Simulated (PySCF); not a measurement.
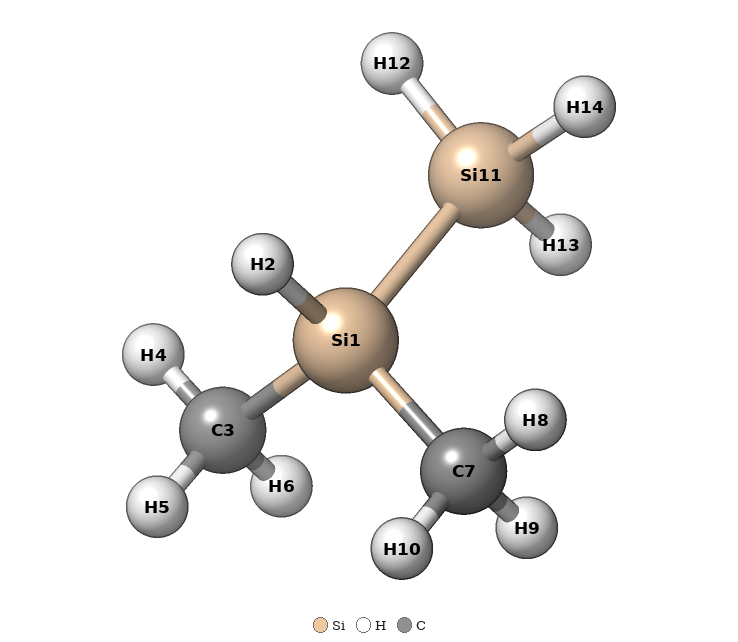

The geometry was computed by an optimisation with PBE0-D3(BJ)/def2-SVP. No frequency run is at hand to confirm it as a minimum. Properties computed with B3LYP/pcJ-1 indirect spin-spin coupling, non-relativistic, gas phase (PySCF 2.14.0). Isotopes: 13C, 1H, 29Si.

Give the spin–spin coupling constants of these pairs, with the number of bonds between them: Si1/Si11, Si1/C7, Si11/H12, Si11/H14, Si1/H14, Si1/H8, Si1/H6, Si1/H9, Si1/H13, H2/Si11, C7/Si11, H5/Si11, H6/Si11, H9/Si11.

```tsv
pair	bonds apart	J (Hz)
Si1, Si11	1	76.6
Si1, C7	1	−45.7
Si11, H12	1	−201.9
Si11, H14	1	−201.2
Si1, H14	2	−7.4
Si1, H8	2	4.9
Si1, H6	2	5.4
Si1, H9	2	5.3
Si1, H13	2	−6.6
H2, Si11	2	−13.4
C7, Si11	2	−5.5
H5, Si11	3	−12.5
H6, Si11	3	−0.8
H9, Si11	3	−0.8
```

Run time: the B3LYP/pcJ-1 indirect spin-spin coupling run behind this (14 atoms in its input) took 27 s of wall time on one thread of Arm Neoverse V2, with a peak memory of 0.92 GiB. The host was shared with other jobs, which can slow a run.
